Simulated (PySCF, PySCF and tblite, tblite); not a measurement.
# C6H12O2: a path driven as ring inversion, and NMR exchange

How fast is ring inversion in C6H12O2 (`CC1COCCOC1`), and when do the exchanging lines merge?

Computed with tblite 0.8.0 (tight binding) and PySCF 2.14.0 (DFT, with response routines of our own); each step states its level. Atoms count from 0 throughout.

### 1 The molecule as given

20 atoms, charge 0, multiplicity 1; geometry from: force field or distance geometry start.

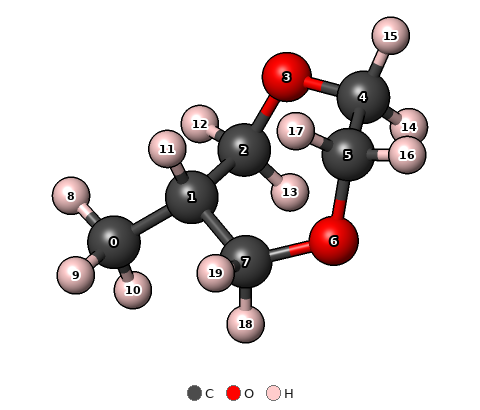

The starting geometry (carbon dark grey, oxygen red, hydrogen pink), atoms numbered.

### 2 GFN2-xTB relaxation, start minimum

Job settings and geometry (Å):

```
{"job": {"xc": "GFN2-xTB", "basis": "xTB", "kind": "relax"}, "charge": 0, "multiplicity": 1}
C     -2.402000    -0.096700     0.323200
C     -0.887500    -0.032600     0.356100
C     -0.347000     1.214200    -0.328500
O      0.884300     1.635200     0.237300
C      2.013000     0.884000    -0.209000
C      1.946100    -0.596600     0.144500
O      1.030700    -1.259900    -0.716700
C     -0.297400    -1.328100    -0.218600
H     -2.840500     0.773000     0.828600
H     -2.785300    -0.992300     0.835600
H     -2.782900    -0.109000    -0.708700
H     -0.585900     0.007800     1.423000
H     -1.051800     2.052800    -0.152500
H     -0.259500     1.093600    -1.420200
H      2.104600     1.032500    -1.297800
H      2.891300     1.334200     0.269100
H      2.933200    -1.041400    -0.035900
H      1.696300    -0.765000     1.200300
H     -0.915300    -1.662800    -1.063900
H     -0.349700    -2.132100     0.531100
```

Launch:

```sh
$ OMP_NUM_THREADS=1 python ens_run.py task.json out
```

One launch serves the whole session.

The program printed:

```text
step      E/eV     max force
  0    -737.23330    0.859
  1    -737.27297    0.268
  2    -737.28257    0.219
  3    -737.29469    0.204
  4    -737.30111    0.177
  5    -737.30435    0.112
  6    -737.30576    0.079
  7    -737.30683    0.065
  8    -737.30749    0.059
  9    -737.30785    0.040
 10    -737.30812    0.042
 11    -737.30848    0.043
 12    -737.30895    0.059
 13    -737.30943    0.047
 14    -737.30979    0.033
 15    -737.31000    0.026
 16    -737.31012    0.023
 17    -737.31020    0.017
 18    -737.31026    0.019
 19    -737.31032    0.019
 20    -737.31039    0.020
 21    -737.31044    0.018
 22    -737.31048    0.011
 23    -737.31050    0.011
 24    -737.31053    0.015
 25    -737.31058    0.020
 26    -737.31065    0.021
 27    -737.31072    0.017
 28    -737.31077    0.016
 29    -737.31082    0.016
 30    -737.31086    0.015
 31    -737.31091    0.013
 32    -737.31094    0.014
 33    -737.31098    0.012
 34    -737.31100    0.012
 35    -737.31102    0.011
 36    -737.31104    0.011
 37    -737.31106    0.014
 38    -737.31108    0.013
 39    -737.31111    0.012
 40    -737.31113    0.013
 41    -737.31115    0.010
 42    -737.31116    0.009
 43    -737.31118    0.006
 44    -737.31118    0.006
 45    -737.31119    0.005
 46    -737.31120    0.006
 47    -737.31120    0.007
 48    -737.31121    0.006
 49    -737.31121    0.005
 50    -737.31122    0.005
 51    -737.31122    0.005
 52    -737.31123    0.005
 53    -737.31123    0.006
 54    -737.31124    0.005
 55    -737.31124    0.003
```

Run time: 0.37 s. Hardware: 1 thread of Arm Neoverse V1, shared host.

Gain 0.078 eV; displacement 0.04 Å root mean square.

### 3 Relaxed scan, ring torsion 5 driven

Job settings and geometry (Å):

```
{"job": {"xc": "GFN2-xTB", "basis": "xTB", "coordinate": [["t", [5, 6, 7, 1], 1.0]], "kind": "drive"}, "charge": 0, "multiplicity": 1}
C     -2.414529    -0.090438     0.318710
C     -0.890697    -0.044474     0.390019
C     -0.340091     1.204327    -0.318534
O      0.884592     1.642194     0.229562
C      2.005419     0.910573    -0.199857
C      1.937229    -0.592837     0.111856
O      1.000793    -1.251260    -0.712064
C     -0.308701    -1.344246    -0.198654
H     -2.845472     0.761901     0.837913
H     -2.786187    -1.001042     0.782957
H     -2.747665    -0.070210    -0.716615
H     -0.593631     0.039564     1.441219
H     -1.029317     2.039331    -0.167624
H     -0.235922     1.017108    -1.396024
H      2.134855     1.022510    -1.287218
H      2.859084     1.356940     0.314691
H      2.909963    -1.037897    -0.119199
H      1.716186    -0.754460     1.173099
H     -0.908420    -1.663224    -1.055797
H     -0.352638    -2.133680     0.568522
```

The program printed:

```text
point  coordinate     E/eV
  0     33.700     -737.29823
  1     20.300     -737.27428
  2      6.800     -737.25550
  3     -6.700     -737.25082
  4    -20.200     -737.25901
  5    -33.400     -737.26519
  6    -46.600     -737.26110
```

It took 1.6 s on 1 thread of Arm Neoverse V1, shared host.

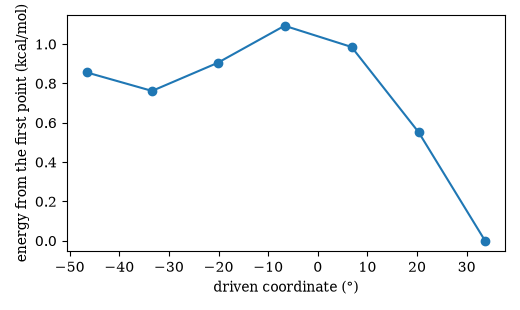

Energy along the scan.

### 4 Relaxed scan, ring torsion 3 driven

Job settings and geometry (Å):

```
{"job": {"xc": "GFN2-xTB", "basis": "xTB", "coordinate": [["t", [3, 4, 5, 6], 1.0]], "kind": "drive"}, "charge": 0, "multiplicity": 1}
C     -2.375015    -0.155772     0.322350
C     -0.853214    -0.057079     0.407561
C     -0.399392     1.289580    -0.179474
O      0.940402     1.632648     0.078770
C      1.890883     0.724040    -0.425716
C      1.980777    -0.562763     0.403494
O      1.092410    -1.597176     0.039175
C     -0.220184    -1.236472    -0.342521
H     -2.840583     0.676111     0.844923
H     -2.722831    -1.082143     0.772091
H     -2.698388    -0.134185    -0.716318
H     -0.551497    -0.101396     1.458343
H     -0.979273     2.101254     0.266889
H     -0.583818     1.284431    -1.266591
H      1.687785     0.484776    -1.478680
H      2.845808     1.250926    -0.361299
H      2.974223    -1.004837     0.291366
H      1.840158    -0.290244     1.460382
H     -0.249908    -1.028497    -1.424724
H     -0.805477    -2.143586    -0.164050
```

The program printed:

```text
point  coordinate     E/eV
  0     75.100     -737.23896
  1     61.300     -737.22285
  2     47.900     -737.22478
  3     34.700     -737.22143
  4     21.400     -737.20752
  5      8.000     -737.19256
  6     -5.500     -737.19115
  7    -19.000     -737.20502
  8    -32.200     -737.22185
  9    -45.400     -737.22505
 10    -58.800     -737.22231
 11    -72.500     -737.23672
```

It took 3 s on 1 thread of Arm Neoverse V1, shared host.

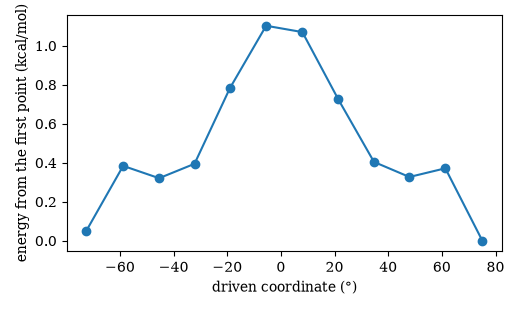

Energy along the scan.

### 5 Relaxed scan, ring torsion 0 driven

Job settings and geometry (Å):

```
{"job": {"xc": "GFN2-xTB", "basis": "xTB", "coordinate": [["t", [7, 1, 2, 3], 1.0]], "kind": "drive"}, "charge": 0, "multiplicity": 1}
C     -2.379454    -0.137269     0.326415
C     -0.862832     0.027988     0.399528
C     -0.410556     1.074883    -0.627085
O      0.821970     1.718961    -0.372072
C      1.855862     0.956817     0.212834
C      1.984509    -0.490417    -0.277607
O      1.180239    -1.387423     0.451947
C     -0.192167    -1.332356     0.146773
H     -2.876726     0.804301     0.544693
H     -2.716438    -0.879142     1.046063
H     -2.677350    -0.462241    -0.668294
H     -0.590276     0.372645     1.401557
H     -1.134730     1.894561    -0.660633
H     -0.387874     0.609349    -1.626139
H      2.768992     1.509005    -0.024470
H      1.741686     0.930098     1.307030
H      1.765261    -0.549203    -1.352662
H      3.009252    -0.828836    -0.107309
H     -0.355615    -1.620297    -0.905008
H     -0.644913    -2.092113     0.788823
```

The program printed:

```text
point  coordinate     E/eV
  0    -68.400     -737.25061
  1    -54.000     -737.26665
  2    -40.100     -737.30055
  3    -26.400     -737.30945
  4    -12.600     -737.28624
  5      1.600     -737.25839
  6     15.700     -737.24579
  7     29.800     -737.24672
  8     43.800     -737.24796
  9     57.900     -737.24752
 10     72.000     -737.25068
 11     85.300     -737.22659
```

Wall time 3.6 s (1 thread of Arm Neoverse V1, shared host).

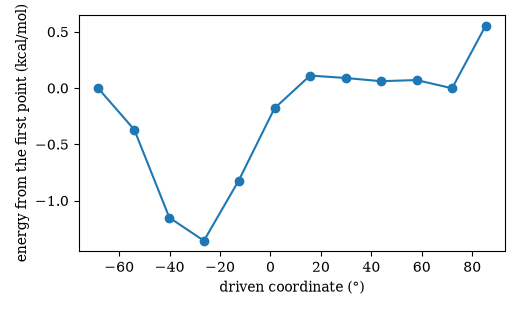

Energy along the scan.

### 6 Nudged elastic band, leg 2

Job settings and geometry (Å):

```
{"job": {"xc": "GFN2-xTB", "basis": "xTB", "kind": "neb"}, "charge": 0, "multiplicity": 1}
C     -2.375455    -0.153530     0.319842
C     -0.853452    -0.057202     0.404554
C     -0.398106     1.289017    -0.182453
O      0.941513     1.631418     0.077769
C      1.892149     0.722070    -0.425289
C      1.979779    -0.564778     0.404305
O      1.091297    -1.598608     0.038641
C     -0.220571    -1.237055    -0.344992
H     -2.838701     0.678556     0.844291
H     -2.724999    -1.080040     0.768085
H     -2.699479    -0.129258    -0.718550
H     -0.552064    -0.101403     1.455388
H     -0.978504     2.101168     0.262517
H     -0.580603     1.283406    -1.269928
H      1.690489     0.483453    -1.478741
H      2.847518     1.247988    -0.359300
H      2.973161    -1.007755     0.294428
H      1.837507    -0.291469     1.460837
H     -0.248049    -1.028771    -1.427158
H     -0.806659    -2.143924    -0.167803
```

The program printed:

```text
image   E - E0 / eV
  0       0.0000
  1       0.0157
  2       0.0308
  3       0.0437
  4       0.0467
  5       0.0451
  6       0.0417
```

Wall time 1.9 s (1 thread of Arm Neoverse V1, shared host); peak memory 0.2 GiB.

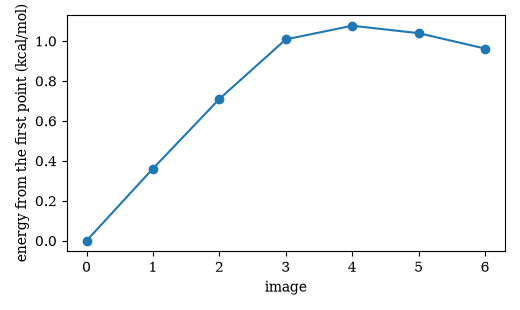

Energy along the band.

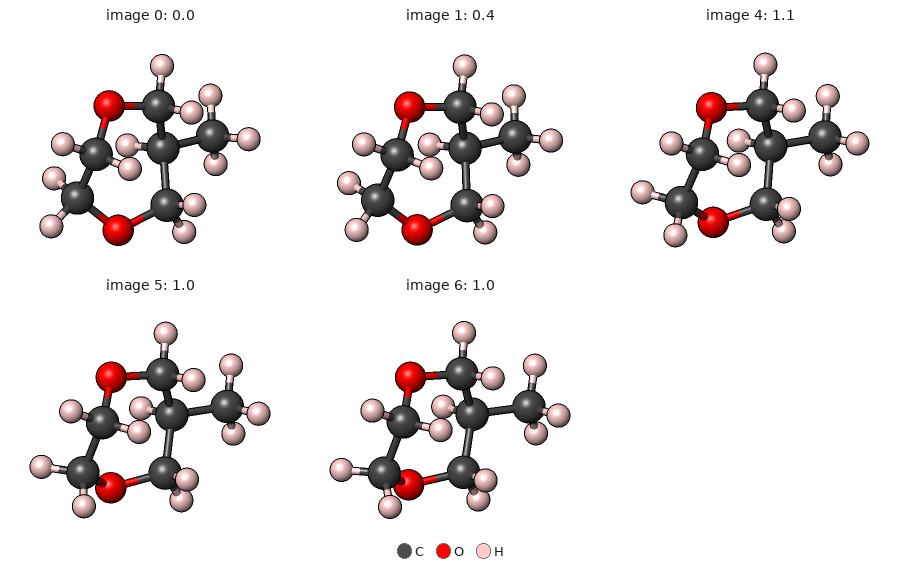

Images along the band, with energies in kcal/mol.

### 7 Saddle search, leg 2

Job settings and geometry (Å):

```
{"job": {"xc": "GFN2-xTB", "basis": "xTB", "kind": "saddle"}, "charge": 0, "multiplicity": 1}
C     -2.449933    -0.150181     0.143170
C     -0.960590    -0.030490     0.452354
C     -0.424022     1.304516    -0.078663
O      0.919330     1.559709     0.254235
C      1.845942     0.723823    -0.392189
C      2.120063    -0.611016     0.312003
O      1.025280    -1.485659     0.526345
C     -0.189516    -1.226407    -0.132781
H     -2.992669     0.690309     0.567640
H     -2.852991    -1.068350     0.562490
H     -2.616155    -0.160265    -0.932405
H     -0.809621    -0.049086     1.536339
H     -0.985442     2.132032     0.362343
H     -0.551506     1.338717    -1.173795
H      1.535720     0.549778    -1.432285
H      2.789970     1.278144    -0.405141
H      2.875457    -1.143506    -0.285748
H      2.540992    -0.410991     1.303276
H     -0.049328    -1.102396    -1.216342
H     -0.770980    -2.138681     0.029154
```

The program printed:

```text
step      E/eV     max force
  0    -737.22230   0.0151
  1    -737.22287   0.0077
  2    -737.22287   0.0014
lowest wavenumbers (cm-1): -69.0 160.7 201.7 249.5 309.3 318.2
```

Run time: 2.1 s. Hardware: 1 thread of Arm Neoverse V1, shared host; peak memory 0.2 GiB.

Point group C1; 1 imaginary mode, 69i cm⁻¹, carried by O6, C5, H17, H16. Steps downhill from it reached both ends.

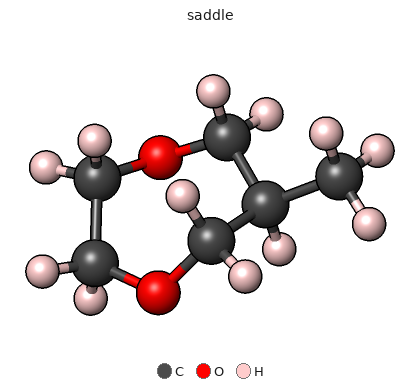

The saddle point.

### 8 Nudged elastic band, leg 3

Job settings and geometry (Å):

```
{"job": {"xc": "GFN2-xTB", "basis": "xTB", "kind": "neb"}, "charge": 0, "multiplicity": 1}
C     -2.457014    -0.155028     0.032031
C     -1.006373    -0.022899     0.484882
C     -0.425742     1.308956    -0.009827
O      0.918920     1.532819     0.341600
C      1.844416     0.762677    -0.381600
C      2.144030    -0.623686     0.221163
O      1.037865    -1.343941     0.712888
C     -0.174561    -1.224174     0.004919
H     -3.041497     0.693437     0.378713
H     -2.898848    -1.064229     0.431314
H     -2.515722    -0.191807    -1.054150
H     -0.959666    -0.026925     1.578536
H     -0.977821     2.137166     0.442290
H     -0.538954     1.369826    -1.105284
H      1.502685     0.654103    -1.421828
H      2.779509     1.331406    -0.388972
H      2.665471    -1.213308    -0.551237
H      2.804283    -0.516279     1.085328
H     -0.006659    -1.179264    -1.079581
H     -0.723678    -2.144658     0.227819
```

The program printed:

```text
image   E - E0 / eV
  0       0.0000
  1       0.0086
  2       0.0266
  3       0.0374
  4       0.0267
  5       0.0074
  6       0.0000
```

It took 1.4 s on 1 thread of Arm Neoverse V1, shared host; peak memory 0.2 GiB.

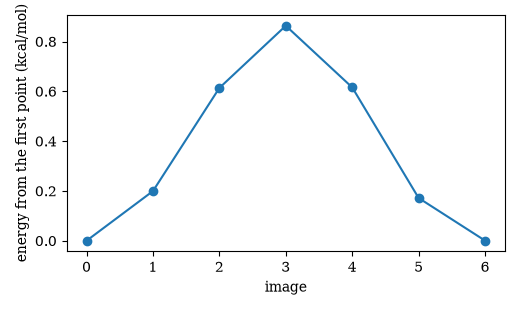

Energy along the band.

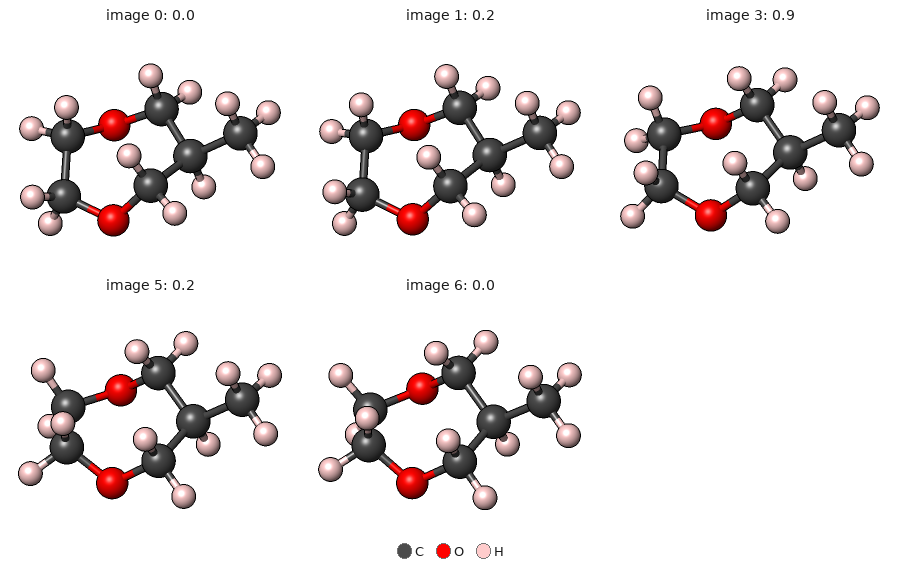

Images along the band, with energies in kcal/mol.

### 9 Saddle search, leg 3

Job settings and geometry (Å):

```
{"job": {"xc": "GFN2-xTB", "basis": "xTB", "kind": "saddle"}, "charge": 0, "multiplicity": 1}
C     -2.475230    -0.195488     0.012131
C     -1.043152    -0.014742     0.503822
C     -0.401946     1.232230    -0.117213
O      0.863202     1.527772     0.430165
C      1.955271     0.917048    -0.200464
C      2.077403    -0.626682    -0.003153
O      1.077918    -1.220606     0.778449
C     -0.207362    -1.264442     0.201947
H     -3.090101     0.652947     0.301111
H     -2.908553    -1.095949     0.440169
H     -2.499029    -0.284541    -1.072229
H     -1.037942     0.123631     1.589290
H     -1.026703     2.104346     0.101018
H     -0.331118     1.120255    -1.210169
H      1.930541     1.137118    -1.279838
H      2.829614     1.409689     0.230988
H      2.114611    -1.111554    -0.992506
H      3.005237    -0.854293     0.526152
H     -0.137138    -1.418507    -0.885470
H     -0.695524    -2.138232     0.645800
```

The program printed:

```text
step      E/eV     max force
  0    -737.18981   0.0217
  1    -737.19129   0.0527
  2    -737.19107   0.0181
  3    -737.19135   0.0322
  4    -737.19138   0.0049
  5    -737.19139   0.0010
lowest wavenumbers (cm-1): -91.6 119.5 201.3 266.1 286.1 343.9
```

Wall time 2.4 s (1 thread of Arm Neoverse V1, shared host); peak memory 0.2 GiB.

Point group Cs; 1 imaginary mode, 92i cm⁻¹, carried by C5, C4, H14, H16. Steps downhill from it reached both ends.

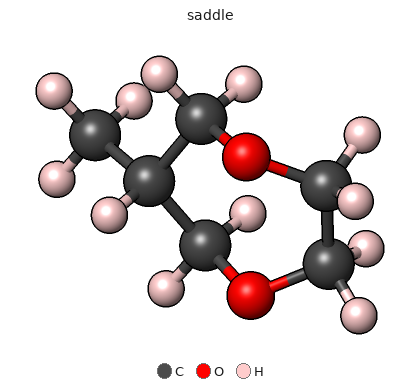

The saddle point.

### 10 Nudged elastic band, leg 4

Job settings and geometry (Å):

```
{"job": {"xc": "GFN2-xTB", "basis": "xTB", "kind": "neb"}, "charge": 0, "multiplicity": 1}
C     -2.455203    -0.215961     0.047959
C     -1.008572    -0.008481     0.484707
C     -0.368014     1.155400    -0.290239
O      0.796493     1.634047     0.342279
C      2.011362     0.995745     0.023637
C      1.942751    -0.523508    -0.225253
O      1.136966    -1.234669     0.679115
C     -0.219911    -1.313713     0.312501
H     -3.039044     0.683206     0.226707
H     -2.905387    -1.035516     0.602334
H     -2.502356    -0.452051    -1.013423
H     -0.978741     0.266852     1.543673
H     -1.059813     2.003852    -0.287199
H     -0.174918     0.874783    -1.334380
H      2.454942     1.456737    -0.874573
H      2.659205     1.201256     0.879426
H      1.606828    -0.720555    -1.254364
H      2.955541    -0.923924    -0.115829
H     -0.303819    -1.653671    -0.733368
H     -0.643833    -2.083899     0.962248
```

The program printed:

```text
image   E - E0 / eV
  0       0.0000
  1       0.0100
  2       0.0050
  3       0.0047
  4      -0.0117
  5      -0.0312
  6      -0.0418
```

Run time: 1.2 s. Hardware: 1 thread of Arm Neoverse V1, shared host; peak memory 0.2 GiB.

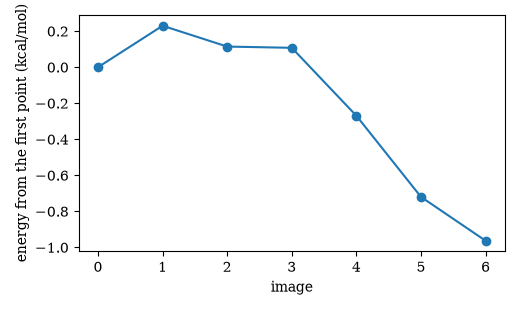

Energy along the band.

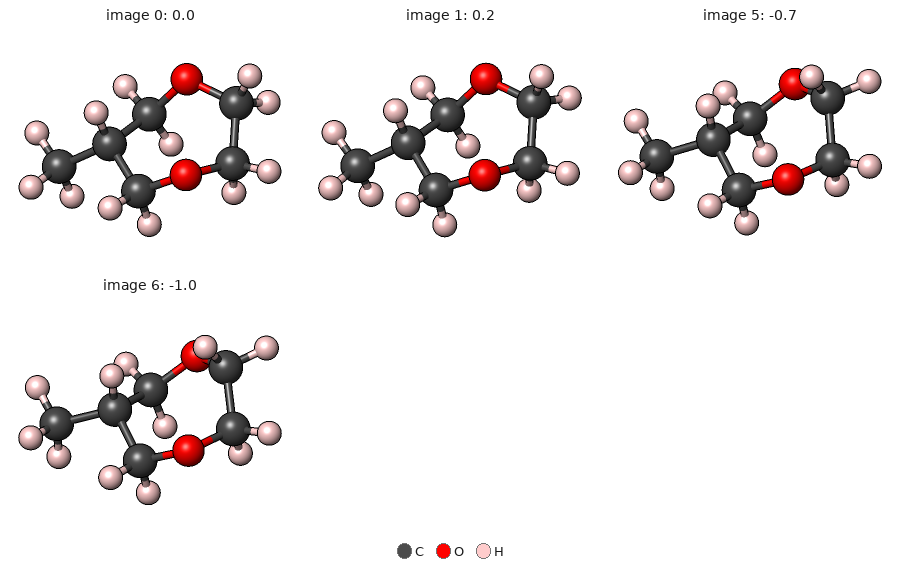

Images along the band, with energies in kcal/mol.

### 11 Saddle search, leg 4

Job settings and geometry (Å):

```
{"job": {"xc": "GFN2-xTB", "basis": "xTB", "kind": "saddle"}, "charge": 0, "multiplicity": 1}
C     -2.428972    -0.222947     0.055035
C     -0.982504    -0.002767     0.487166
C     -0.367161     1.142158    -0.335295
O      0.798277     1.675149     0.244501
C      2.019565     0.983700     0.060745
C      1.923372    -0.511808    -0.266848
O      1.160629    -1.250031     0.654029
C     -0.209024    -1.321679     0.343785
H     -3.033197     0.656415     0.261937
H     -2.857877    -1.071219     0.581964
H     -2.470019    -0.424113    -1.014635
H     -0.940712     0.304006     1.536227
H     -1.074020     1.978497    -0.334195
H     -0.207752     0.831885    -1.377566
H      2.593680     1.468929    -0.744031
H      2.562377     1.110164     1.002553
H      1.529762    -0.653489    -1.284151
H      2.934615    -0.930279    -0.232403
H     -0.335334    -1.705768    -0.682065
H     -0.615704    -2.056804     1.043245
```

The program printed:

```text
step      E/eV     max force
  0    -737.21725   0.0468
  1    -737.22298   0.0676
  2    -737.22197   0.1375
  3    -737.22355   0.0163
  4    -737.22285   0.0548
  5    -737.22329   0.0107
  6    -737.22300   0.0116
  7    -737.22281   0.0383
  8    -737.22291   0.0041
lowest wavenumbers (cm-1): -64.5 160.5 201.7 250.4 308.4 318.3
```

It took 4.4 s on 1 thread of Arm Neoverse V1, shared host; peak memory 0.2 GiB.

Point group C1; 1 imaginary mode, 64i cm⁻¹, carried by O3, C4, H15, H14. Steps downhill from it reached both ends.

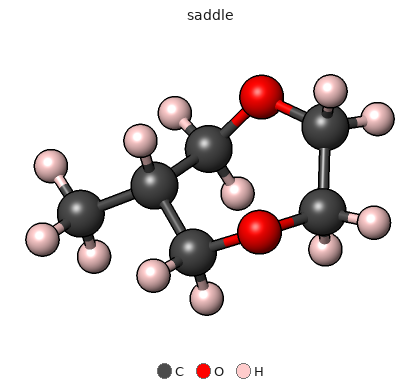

The saddle point.

(Continued in part 2 of 3.)
